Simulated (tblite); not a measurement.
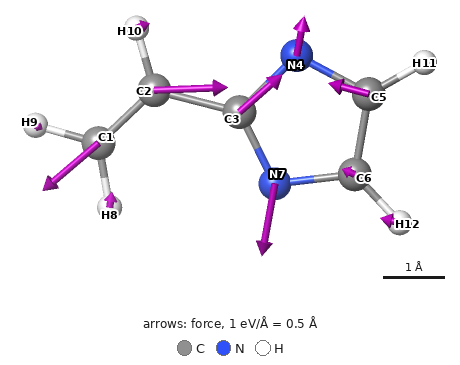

Starting geometry of C$_{5}$H$_{5}$N$_{2}$ (charge −1) with the computed forces as purple arrows. The picture is a ball-and-stick view, seen face on.

Computed with tblite 0.8.0, GFN2-xTB geometry optimisation, gas phase. 

> What follows when this structure is relaxed?

It isn't relaxed: the largest force vector, on C atoms, is 2.51 eV/Å. The final displacements follow the starting forces only in part (cosine between the two patterns 0.55). Over 29 geometry steps the energy falls by 7.44 kcal/mol. H10 moves most after the best rigid fit: 0.13 Å. Largest moves by element: H 0.13 Å, C 0.07 Å, N 0.05 Å. Some distances before and after: C2–C3 1.474 → 1.431 Å, C1–C2 1.303 → 1.336 Å, C3–N7 1.334 → 1.352 Å, C1–H8 1.094 → 1.077 Å. Bond angles that change, for instance: N4–C3–N7 108.7° → 114.4°, C3–N7–C6 108.8° → 103.5°, C3–C2–H10 119.3° → 114.0°. Cost: 0.13 s on 1 thread of Arm Neoverse V1 (shared host).
